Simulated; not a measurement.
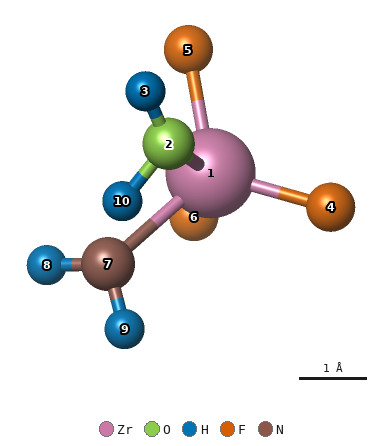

*The input geometry (ball-and-stick view, seen at a tilt; atoms are numbered from 1 in the order of the input). Sticks mark near contacts.*

Bond lengths as drawn: F–Zr 1.91 to 1.92 Å, H–N 1.02 Å, H–O 0.97 to 1.13 Å, N–Zr 2.21 Å and O–Zr 2.23 Å.

# Molecular dynamics of ZrNH4OF3 (part 1 of 3)

The run: molecular dynamics of ZrNH4OF3. Method and program: RKS B3LYP/def2-SVP.

It belongs to a series of runs on one base structure; here: dynamics from the highest image of the converged band. Figures and captions count atoms from 1; the log counts them from 0 in places.

Input:
```yaml
crystal:
  periodic: [false, false, false]
  atoms:
    - { symbol: Zr, position_ang: [0.25618, -0.302304, -0.081247] }
    - { symbol: O, position_ang: [0.401455, 0.05474, 2.118397] }
    - { symbol: H, position_ang: [-0.223303, 0.371119, 2.783101] }
    - { symbol: F, position_ang: [1.663836, 0.8796, -0.605338] }
    - { symbol: F, position_ang: [-1.517844, 0.425485, 0.023546] }
    - { symbol: F, position_ang: [-0.023609, -1.367444, -1.655486] }
    - { symbol: "N", position_ang: [0.92184, -2.044458, 1.111142] }
    - { symbol: H, position_ang: [0.328743, -2.877743, 1.113578] }
    - { symbol: H, position_ang: [1.885084, -2.374596, 1.011709] }
    - { symbol: H, position_ang: [0.666421, -1.043197, 2.079898] }
basis:
  gaussian: { orbitals: def2-SVP }
hamiltonian:
  xc: b3lyp
md:
  timestep: 0.5
  n_steps: 200
  ensemble: nve
  temperature: 300.0
  initial_velocities: maxwell_boltzmann
  seed: 7249
```

Run as:
```bash
dft run input.yaml --threads 4 --pin off --max-ram 5120MiB --backend cpu --events-out ev --progress --plain --runs-dir out
```

What the program printed:
```
Engine: dft, aarch64-unknown-linux-gnu
Functional definition: B3LYP
  parameter a0 = 0.2
  parameter ax = 0.72
  parameter ac = 0.81
  exchange = (1 - a0 - ax)*slater_x + ax*b88_x + a0*exact_x
  correlation = (1 - ac)*vwn_rpa_c + ac*lyp_c
1286 factors; integrals over basis functions are off by at most 4.4e-4 eV
mean field evaluation 1: about -13018.5110 eV, gradient 9.1e1 eV
mean field evaluation 2: about -12963.7006 eV, gradient 2.0e2 eV
mean field evaluation 4: about -13032.8120 eV, gradient 1.2e1 eV
mean field evaluation 8: about -13033.1050 eV, gradient 2.9e-1 eV
mean field evaluation 16: about -13033.1052 eV, gradient 3.2e-5 eV
mean field -13033.10516493 eV, -478.9577806551 hartree, gradient 3.2e-5 eV, S^2 0.000000; 0 other end points of the search recorded, 0 dependent functions left out
the calculation of the forces begins
reference -13033.10550450 eV, -478.9577931343 hartree; 29, 29 occupied and 92, 92 virtual orbitals, 1286 factors
md step     0: t =     0.00 fs  T =   300.0 K  F+E_penalty+E_count = -13033.10516493 eV  E_kin = 0.310224 eV  conserved = -13032.79494093 eV  (28 SCF iters)
these checks for a lower state are left out or cut short: starts, cluster_reference, orbital_swaps, neighbouring_geometries, increment
1286 factors; integrals over basis functions are off by at most 4.5e-4 eV
mean field -13033.09380107 eV, -478.9573630409 hartree, gradient 1.1e-5 eV, S^2 0.000000; 0 other end points of the search recorded, 0 dependent functions left out
the calculation of the forces begins
reference -13033.09414063 eV, -478.9573755195 hartree; 29, 29 occupied and 92, 92 virtual orbitals, 1286 factors
md step     1: t =     0.50 fs  T =   289.3 K  F+E_penalty+E_count = -13033.09380107 eV  E_kin = 0.299114 eV  conserved = -13032.79468737 eV  (33 SCF iters)
[... from here on the SCF iterations and repeated set-up lines of each step are left out, up to the last step ...]
md step     2: t =     1.00 fs  T =   261.4 K  F+E_penalty+E_count = -13033.06431395 eV  E_kin = 0.270349 eV  conserved = -13032.79396542 eV  (33 SCF iters)
md step     3: t =     1.50 fs  T =   227.2 K  F+E_penalty+E_count = -13033.02801649 eV  E_kin = 0.234937 eV  conserved = -13032.79307973 eV  (33 SCF iters)
md step     4: t =     2.00 fs  T =   199.4 K  F+E_penalty+E_count = -13032.99862230 eV  E_kin = 0.206161 eV  conserved = -13032.79246130 eV  (33 SCF iters)
md step     5: t =     2.50 fs  T =   186.9 K  F+E_penalty+E_count = -13032.98565900 eV  E_kin = 0.193241 eV  conserved = -13032.79241830 eV  (33 SCF iters)
md step     6: t =     3.00 fs  T =   190.4 K  F+E_penalty+E_count = -13032.98984123 eV  E_kin = 0.196924 eV  conserved = -13032.79291732 eV  (33 SCF iters)
md step     7: t =     3.50 fs  T =   203.0 K  F+E_penalty+E_count = -13033.00353850 eV  E_kin = 0.209914 eV  conserved = -13032.79362402 eV  (33 SCF iters)
md step     8: t =     4.00 fs  T =   214.3 K  F+E_penalty+E_count = -13033.01576116 eV  E_kin = 0.221605 eV  conserved = -13032.79415633 eV  (33 SCF iters)
md step     9: t =     4.50 fs  T =   216.4 K  F+E_penalty+E_count = -13033.01804851 eV  E_kin = 0.223762 eV  conserved = -13032.79428666 eV  (33 SCF iters)
md step    10: t =     5.00 fs  T =   207.1 K  F+E_penalty+E_count = -13033.00815213 eV  E_kin = 0.214167 eV  conserved = -13032.79398519 eV  (33 SCF iters)
md step    11: t =     5.50 fs  T =   190.7 K  F+E_penalty+E_count = -13032.99061669 eV  E_kin = 0.197225 eV  conserved = -13032.79339165 eV  (33 SCF iters)
md step    12: t =     6.00 fs  T =   175.8 K  F+E_penalty+E_count = -13032.97458502 eV  E_kin = 0.181809 eV  conserved = -13032.79277632 eV  (33 SCF iters)
md step    13: t =     6.50 fs  T =   171.3 K  F+E_penalty+E_count = -13032.96953409 eV  E_kin = 0.177087 eV  conserved = -13032.79244753 eV  (25 SCF iters)
md step    14: t =     7.00 fs  T =   181.7 K  F+E_penalty+E_count = -13032.98051931 eV  E_kin = 0.187936 eV  conserved = -13032.79258319 eV  (25 SCF iters)
md step    15: t =     7.50 fs  T =   205.3 K  F+E_penalty+E_count = -13033.00545785 eV  E_kin = 0.212342 eV  conserved = -13032.79311545 eV  (33 SCF iters)
md step    16: t =     8.00 fs  T =   234.3 K  F+E_penalty+E_count = -13033.03611778 eV  E_kin = 0.242325 eV  conserved = -13032.79379276 eV  (33 SCF iters)
md step    17: t =     8.50 fs  T =   258.8 K  F+E_penalty+E_count = -13033.06192367 eV  E_kin = 0.267571 eV  conserved = -13032.79435277 eV  (29 SCF iters)
md step    18: t =     9.00 fs  T =   270.2 K  F+E_penalty+E_count = -13033.07408378 eV  E_kin = 0.279455 eV  conserved = -13032.79462917 eV  (33 SCF iters)
md step    19: t =     9.50 fs  T =   264.8 K  F+E_penalty+E_count = -13033.06834334 eV  E_kin = 0.273794 eV  conserved = -13032.79454931 eV  (33 SCF iters)
md step    20: t =    10.00 fs  T =   243.8 K  F+E_penalty+E_count = -13033.04621121 eV  E_kin = 0.252099 eV  conserved = -13032.79411198 eV  (33 SCF iters)
md step    21: t =    10.50 fs  T =   214.1 K  F+E_penalty+E_count = -13033.01486478 eV  E_kin = 0.221440 eV  conserved = -13032.79342451 eV  (32 SCF iters)
md step    22: t =    11.00 fs  T =   186.1 K  F+E_penalty+E_count = -13032.98523719 eV  E_kin = 0.192485 eV  conserved = -13032.79275265 eV  (33 SCF iters)
md step    23: t =    11.50 fs  T =   169.6 K  F+E_penalty+E_count = -13032.96777368 eV  E_kin = 0.175329 eV  conserved = -13032.79244502 eV  (33 SCF iters)
md step    24: t =    12.00 fs  T =   168.7 K  F+E_penalty+E_count = -13032.96717387 eV  E_kin = 0.174476 eV  conserved = -13032.79269791 eV  (33 SCF iters)
md step    25: t =    12.50 fs  T =   180.1 K  F+E_penalty+E_count = -13032.97956995 eV  E_kin = 0.186209 eV  conserved = -13032.79336135 eV  (33 SCF iters)
md step    26: t =    13.00 fs  T =   194.2 K  F+E_penalty+E_count = -13032.99485002 eV  E_kin = 0.200834 eV  conserved = -13032.79401554 eV  (33 SCF iters)
md step    27: t =    13.50 fs  T =   201.8 K  F+E_penalty+E_count = -13033.00297959 eV  E_kin = 0.208720 eV  conserved = -13032.79425950 eV  (33 SCF iters)
md step    28: t =    14.00 fs  T =   199.3 K  F+E_penalty+E_count = -13033.00008962 eV  E_kin = 0.206128 eV  conserved = -13032.79396158 eV  (32 SCF iters)
md step    29: t =    14.50 fs  T =   190.7 K  F+E_penalty+E_count = -13032.99053738 eV  E_kin = 0.197219 eV  conserved = -13032.79331887 eV  (33 SCF iters)
md step    30: t =    15.00 fs  T =   184.9 K  F+E_penalty+E_count = -13032.98396536 eV  E_kin = 0.191246 eV  conserved = -13032.79271975 eV  (33 SCF iters)
md step    31: t =    15.50 fs  T =   190.5 K  F+E_penalty+E_count = -13032.98945373 eV  E_kin = 0.196971 eV  conserved = -13032.79248238 eV  (33 SCF iters)
md step    32: t =    16.00 fs  T =   210.8 K  F+E_penalty+E_count = -13033.01068451 eV  E_kin = 0.218030 eV  conserved = -13032.79265458 eV  (33 SCF iters)
md step    33: t =    16.50 fs  T =   243.7 K  F+E_penalty+E_count = -13033.04507905 eV  E_kin = 0.252032 eV  conserved = -13032.79304712 eV  (33 SCF iters)
md step    34: t =    17.00 fs  T =   283.4 K  F+E_penalty+E_count = -13033.08651089 eV  E_kin = 0.293075 eV  conserved = -13032.79343549 eV  (33 SCF iters)
md step    35: t =    17.50 fs  T =   324.0 K  F+E_penalty+E_count = -13033.12871677 eV  E_kin = 0.335005 eV  conserved = -13032.79371195 eV  (30 SCF iters)
md step    36: t =    18.00 fs  T =   361.0 K  F+E_penalty+E_count = -13033.16713891 eV  E_kin = 0.373261 eV  conserved = -13032.79387762 eV  (33 SCF iters)
md step    37: t =    18.50 fs  T =   391.8 K  F+E_penalty+E_count = -13033.19914267 eV  E_kin = 0.405188 eV  conserved = -13032.79395427 eV  (33 SCF iters)
md step    38: t =    19.00 fs  T =   415.7 K  F+E_penalty+E_count = -13033.22379821 eV  E_kin = 0.429871 eV  conserved = -13032.79392771 eV  (33 SCF iters)
md step    39: t =    19.50 fs  T =   433.5 K  F+E_penalty+E_count = -13033.24204657 eV  E_kin = 0.448274 eV  conserved = -13032.79377268 eV  (32 SCF iters)
md step    40: t =    20.00 fs  T =   448.1 K  F+E_penalty+E_count = -13033.25689185 eV  E_kin = 0.463353 eV  conserved = -13032.79353890 eV  (32 SCF iters)
md step    41: t =    20.50 fs  T =   463.2 K  F+E_penalty+E_count = -13033.27242079 eV  E_kin = 0.479019 eV  conserved = -13032.79340146 eV  (32 SCF iters)
md step    42: t =    21.00 fs  T =   481.1 K  F+E_penalty+E_count = -13033.29107893 eV  E_kin = 0.497523 eV  conserved = -13032.79355634 eV  (32 SCF iters)
md step    43: t =    21.50 fs  T =   499.8 K  F+E_penalty+E_count = -13033.31085186 eV  E_kin = 0.516858 eV  conserved = -13032.79399365 eV  (31 SCF iters)
md step    44: t =    22.00 fs  T =   513.6 K  F+E_penalty+E_count = -13033.32552947 eV  E_kin = 0.531118 eV  conserved = -13032.79441191 eV  (32 SCF iters)
md step    45: t =    22.50 fs  T =   517.1 K  F+E_penalty+E_count = -13033.32913423 eV  E_kin = 0.534686 eV  conserved = -13032.79444796 eV  (32 SCF iters)
md step    46: t =    23.00 fs  T =   509.8 K  F+E_penalty+E_count = -13033.32116349 eV  E_kin = 0.527135 eV  conserved = -13032.79402802 eV  (32 SCF iters)
md step    47: t =    23.50 fs  T =   497.3 K  F+E_penalty+E_count = -13033.30767890 eV  E_kin = 0.514223 eV  conserved = -13032.79345614 eV  (32 SCF iters)
md step    48: t =    24.00 fs  T =   487.3 K  F+E_penalty+E_count = -13033.29699275 eV  E_kin = 0.503863 eV  conserved = -13032.79312969 eV  (32 SCF iters)
md step    49: t =    24.50 fs  T =   484.3 K  F+E_penalty+E_count = -13033.29394864 eV  E_kin = 0.500762 eV  conserved = -13032.79318640 eV  (32 SCF iters)
md step    50: t =    25.00 fs  T =   487.8 K  F+E_penalty+E_count = -13033.29782260 eV  E_kin = 0.504380 eV  conserved = -13032.79344272 eV  (32 SCF iters)
md step    51: t =    25.50 fs  T =   494.4 K  F+E_penalty+E_count = -13033.30485373 eV  E_kin = 0.511228 eV  conserved = -13032.79362584 eV  (32 SCF iters)
md step    52: t =    26.00 fs  T =   501.5 K  F+E_penalty+E_count = -13033.31222386 eV  E_kin = 0.518619 eV  conserved = -13032.79360467 eV  (32 SCF iters)
md step    53: t =    26.50 fs  T =   509.3 K  F+E_penalty+E_count = -13033.32010969 eV  E_kin = 0.526679 eV  conserved = -13032.79343107 eV  (32 SCF iters)
md step    54: t =    27.00 fs  T =   520.1 K  F+E_penalty+E_count = -13033.33104319 eV  E_kin = 0.537800 eV  conserved = -13032.79324355 eV  (31 SCF iters)
md step    55: t =    27.50 fs  T =   536.5 K  F+E_penalty+E_count = -13033.34789445 eV  E_kin = 0.554737 eV  conserved = -13032.79315748 eV  (33 SCF iters)
md step    56: t =    28.00 fs  T =   559.8 K  F+E_penalty+E_count = -13033.37210310 eV  E_kin = 0.578894 eV  conserved = -13032.79320924 eV  (33 SCF iters)
md step    57: t =    28.50 fs  T =   589.6 K  F+E_penalty+E_count = -13033.40306588 eV  E_kin = 0.609710 eV  conserved = -13032.79335543 eV  (33 SCF iters)
md step    58: t =    29.00 fs  T =   623.9 K  F+E_penalty+E_count = -13033.43871407 eV  E_kin = 0.645193 eV  conserved = -13032.79352104 eV  (33 SCF iters)
md step    59: t =    29.50 fs  T =   660.4 K  F+E_penalty+E_count = -13033.47657293 eV  E_kin = 0.682905 eV  conserved = -13032.79366767 eV  (33 SCF iters)
md step    60: t =    30.00 fs  T =   696.7 K  F+E_penalty+E_count = -13033.51430658 eV  E_kin = 0.720478 eV  conserved = -13032.79382846 eV  (32 SCF iters)
md step    61: t =    30.50 fs  T =   730.4 K  F+E_penalty+E_count = -13033.54933576 eV  E_kin = 0.755296 eV  conserved = -13032.79404019 eV  (32 SCF iters)
md step    62: t =    31.00 fs  T =   758.4 K  F+E_penalty+E_count = -13033.57846592 eV  E_kin = 0.784227 eV  conserved = -13032.79423885 eV  (31 SCF iters)
md step    63: t =    31.50 fs  T =   778.1 K  F+E_penalty+E_count = -13033.59890018 eV  E_kin = 0.804625 eV  conserved = -13032.79427567 eV  (31 SCF iters)
md step    64: t =    32.00 fs  T =   789.3 K  F+E_penalty+E_count = -13033.61029226 eV  E_kin = 0.816201 eV  conserved = -13032.79409131 eV  (31 SCF iters)
md step    65: t =    32.50 fs  T =   794.5 K  F+E_penalty+E_count = -13033.61544969 eV  E_kin = 0.821623 eV  conserved = -13032.79382671 eV  (31 SCF iters)
md step    66: t =    33.00 fs  T =   797.4 K  F+E_penalty+E_count = -13033.61825241 eV  E_kin = 0.824556 eV  conserved = -13032.79369648 eV  (31 SCF iters)
md step    67: t =    33.50 fs  T =   799.6 K  F+E_penalty+E_count = -13033.62058780 eV  E_kin = 0.826815 eV  conserved = -13032.79377241 eV  (32 SCF iters)
md step    68: t =    34.00 fs  T =   800.1 K  F+E_penalty+E_count = -13033.62131928 eV  E_kin = 0.827387 eV  conserved = -13032.79393277 eV  (32 SCF iters)
md step    69: t =    34.50 fs  T =   796.9 K  F+E_penalty+E_count = -13033.61803843 eV  E_kin = 0.824039 eV  conserved = -13032.79399938 eV  (32 SCF iters)
md step    70: t =    35.00 fs  T =   788.9 K  F+E_penalty+E_count = -13033.60969257 eV  E_kin = 0.815804 eV  conserved = -13032.79388815 eV  (32 SCF iters)
md step    71: t =    35.50 fs  T =   777.7 K  F+E_penalty+E_count = -13033.59788609 eV  E_kin = 0.804237 eV  conserved = -13032.79364860 eV  (32 SCF iters)
md step    72: t =    36.00 fs  T =   766.7 K  F+E_penalty+E_count = -13033.58619779 eV  E_kin = 0.792792 eV  conserved = -13032.79340613 eV  (32 SCF iters)
md step    73: t =    36.50 fs  T =   759.2 K  F+E_penalty+E_count = -13033.57831591 eV  E_kin = 0.785036 eV  conserved = -13032.79327950 eV  (32 SCF iters)
md step    74: t =    37.00 fs  T =   757.1 K  F+E_penalty+E_count = -13033.57622935 eV  E_kin = 0.782906 eV  conserved = -13032.79332301 eV  (30 SCF iters)
md step    75: t =    37.50 fs  T =   760.0 K  F+E_penalty+E_count = -13033.57938999 eV  E_kin = 0.785886 eV  conserved = -13032.79350425 eV  (32 SCF iters)
md step    76: t =    38.00 fs  T =   765.4 K  F+E_penalty+E_count = -13033.58520254 eV  E_kin = 0.791483 eV  conserved = -13032.79371930 eV  (32 SCF iters)
md step    77: t =    38.50 fs  T =   770.5 K  F+E_penalty+E_count = -13033.59058632 eV  E_kin = 0.796737 eV  conserved = -13032.79384961 eV  (32 SCF iters)
md step    78: t =    39.00 fs  T =   773.5 K  F+E_penalty+E_count = -13033.59371790 eV  E_kin = 0.799872 eV  conserved = -13032.79384575 eV  (32 SCF iters)
md step    79: t =    39.50 fs  T =   774.6 K  F+E_penalty+E_count = -13033.59472809 eV  E_kin = 0.800954 eV  conserved = -13032.79377434 eV  (32 SCF iters)
md step    80: t =    40.00 fs  T =   774.6 K  F+E_penalty+E_count = -13033.59471807 eV  E_kin = 0.800954 eV  conserved = -13032.79376428 eV  (32 SCF iters)
md step    81: t =    40.50 fs  T =   773.7 K  F+E_penalty+E_count = -13033.59391808 eV  E_kin = 0.800039 eV  conserved = -13032.79387899 eV  (32 SCF iters)
md step    82: t =    41.00 fs  T =   770.5 K  F+E_penalty+E_count = -13033.59078597 eV  E_kin = 0.796737 eV  conserved = -13032.79404849 eV  (32 SCF iters)
md step    83: t =    41.50 fs  T =   762.9 K  F+E_penalty+E_count = -13033.58299998 eV  E_kin = 0.788865 eV  conserved = -13032.79413528 eV  (32 SCF iters)
md step    84: t =    42.00 fs  T =   749.8 K  F+E_penalty+E_count = -13033.56939983 eV  E_kin = 0.775329 eV  conserved = -13032.79407123 eV  (31 SCF iters)
md step    85: t =    42.50 fs  T =   732.1 K  F+E_penalty+E_count = -13033.55094132 eV  E_kin = 0.757017 eV  conserved = -13032.79392433 eV  (32 SCF iters)
md step    86: t =    43.00 fs  T =   711.7 K  F+E_penalty+E_count = -13033.52975333 eV  E_kin = 0.735941 eV  conserved = -13032.79381234 eV  (32 SCF iters)
md step    87: t =    43.50 fs  T =   690.2 K  F+E_penalty+E_count = -13033.50749749 eV  E_kin = 0.713731 eV  conserved = -13032.79376645 eV  (32 SCF iters)
md step    88: t =    44.00 fs  T =   668.4 K  F+E_penalty+E_count = -13033.48489842 eV  E_kin = 0.691178 eV  conserved = -13032.79372024 eV  (32 SCF iters)
md step    89: t =    44.50 fs  T =   647.0 K  F+E_penalty+E_count = -13033.46262567 eV  E_kin = 0.669007 eV  conserved = -13032.79361842 eV  (32 SCF iters)
```

Cost: the B3LYP/def2-SVP dynamics run behind this (10 atoms in its input) needed 7.7 min of wall time on 4 threads of Arm Neoverse V2, with a peak memory of 0.29 GiB. The host was shared, so the time is rough. The program was a development build.
